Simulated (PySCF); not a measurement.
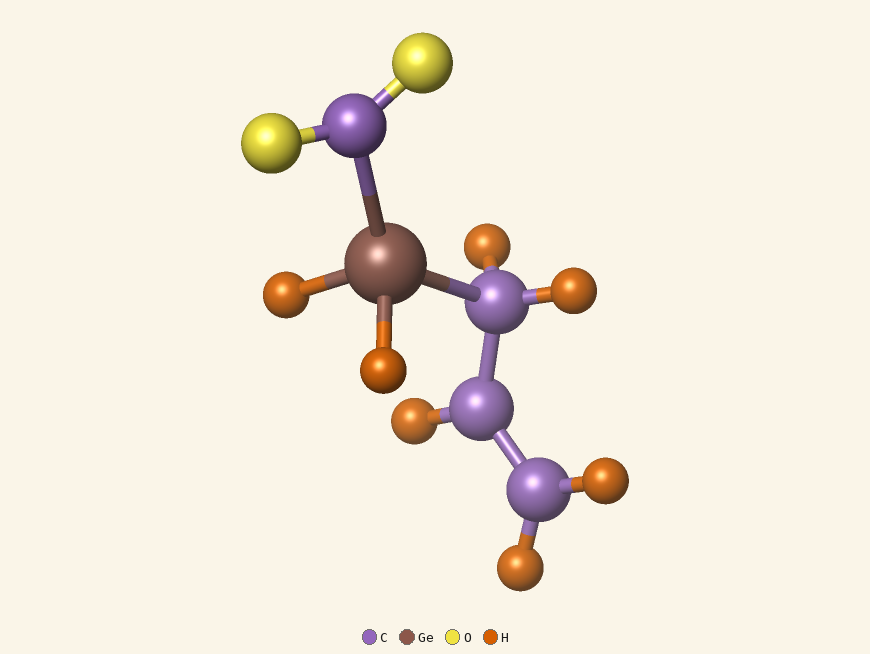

The species has charge −1 and is a spin singlet. The computed structure is the end point of a GFN2-xTB optimisation. No frequency run is at hand to confirm it as a minimum. Method: B3LYP/pcJ-1 (pcSseg-1 on Ge), gas phase (PySCF 2.14.0).

Computed properties:

The species is C₄H₇GeO₂⁻ (`C=C[CH2][GeH2][C](=O)[O-]`).
- HOMO energy (Kohn–Sham orbital): −1.13 eV

The geometry is semi-empirical. Around Ge such bond lengths and angles can be off by a tenth of an ångström or more and by several degrees, and values that hang on the shape move with them.

Run time: the PySCF run behind this (14 atoms in its input) took 73 s of wall time on one thread (processor not recorded).
